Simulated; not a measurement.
# Bridging oxygens in 50SiO₂–43CaO–7P₂O₅ (mol %) glass

A 50SiO₂–43CaO–7P₂O₅ (mol %) glass at 2.66 g/cm³. The cell comes from a melt at 4000 K, run with the pair potential of Pedone and co-workers (2006) and cooled to 300 K at 30 K/ps; the structure is a snapshot at 300 K.

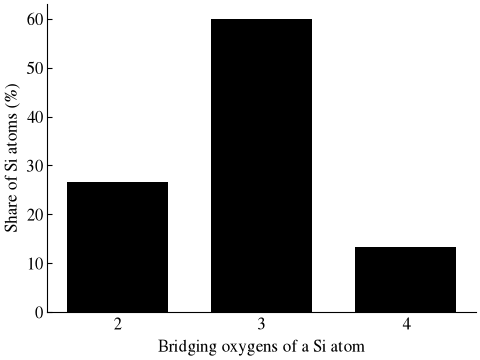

All 15 Si atoms have four oxygen neighbours. Bonds to Ca aren't counted here. An oxygen bridges where it is bound to two or more Si or P atoms: 23 of the 53 oxygens do, 30 hang on one such atom. On average a Si atom has 2.87 bridging oxygens. Neighbouring units (each a Si or P atom with its oxygens) share one corner each, never an edge.

Values given without a source come from calculations.

Cost of the run (SCF, PBE, Ca13Si15P4O53, 85 atoms, k-mesh 1×1×1, cutoff 420 eV): 15 s of wall time on 4 threads of Intel Xeon Platinum 8175M at 2.50GHz (Skylake/Cascade Lake), shared host.
